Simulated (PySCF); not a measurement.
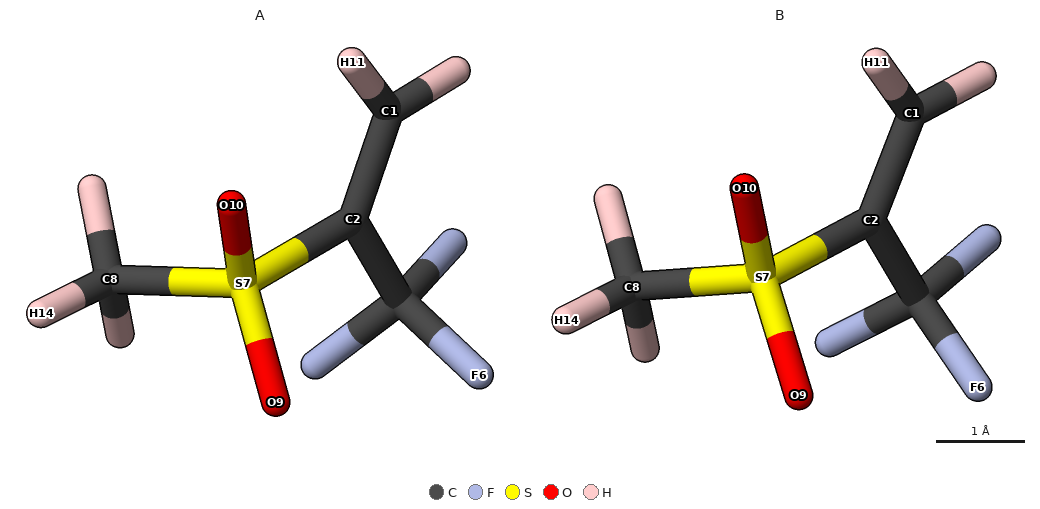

Two geometries of C$_{4}$H$_{5}$F$_{3}$O$_{2}$S, drawn at one scale. One is the start of a relaxation, the other its converged end. Style: stick. Shown from a free direction.

All numbers below come from PBE0-D3(BJ)/def2-SVP geometry optimisation, gas phase (PySCF 2.14.0, density-fitted response routines). 

### Which one is relaxed?

Structure B is the relaxed one. The start comes from GFN2-xTB. After 13 geometry steps the energy has fallen by 0.147 eV. Largest force component: 1.6 eV/Å at the start, 0.022 eV/Å at the end. The forces were under the threshold at step 7 (counted from 0), but the run went on from there. The largest move after the best rigid fit is that of an F atom, 0.35 Å. By element the largest moves are F 0.35 Å, O 0.22 Å, H 0.19 Å, C 0.09 Å, S 0.07 Å. Near-neighbour distances that change, for instance: C–S 1.808 → 1.780 Å, O–S 1.433 → 1.459 Å, C–S 1.824 → 1.801 Å, C–H 1.078 → 1.093 Å. Among the angles between lasting bonds that change: C–C–S 114.8° → 118.5°, C–C–S 120.4° → 117.8°, O–S–O 119.0° → 121.5°. The run took of the order of 2.9 core-minutes on a shared host.
